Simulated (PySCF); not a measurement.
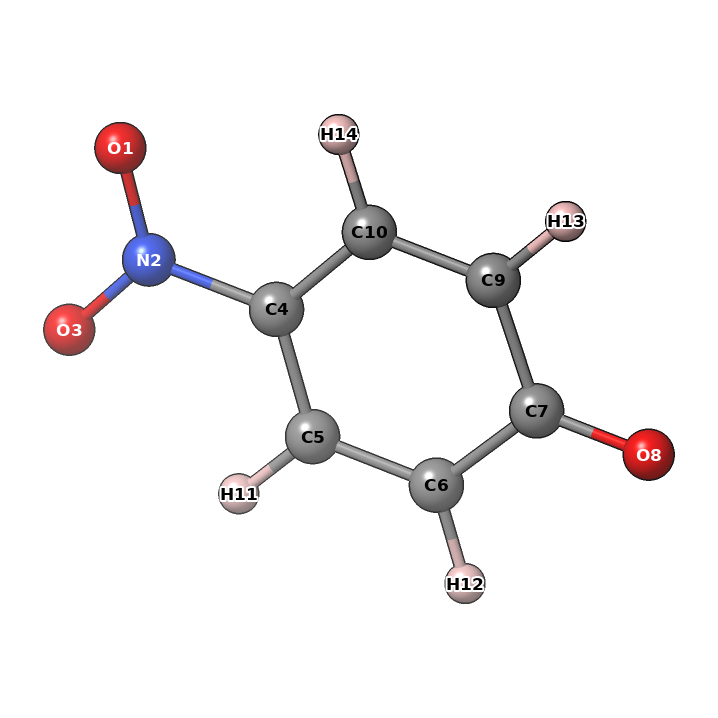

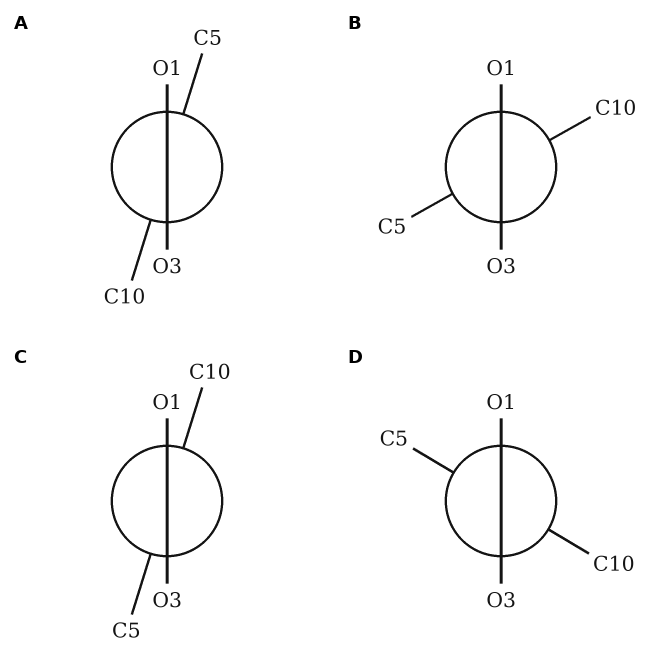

Distant atoms are faded towards the background colour. Bonds that would overlap in a projection are set slightly apart. Charge −1, singlet. The computed structure is the end point of a PBE0-D3(BJ)/def2-SVP optimisation. No frequency run is at hand to confirm it as a minimum.

### Which Newman projection shows the view along N2–C4, with N2 in front?

C. The torsion angle O1–N2–C4–C5 is −179°, antiperiplanar (anti).

The PBE0-D3(BJ)/def2-SVP geometry optimisation behind this (14 atoms in its input) took 1.8 min (wall time) on one thread of Arm Neoverse V1, with a peak memory of 0.64 GiB. The host was shared with other jobs.
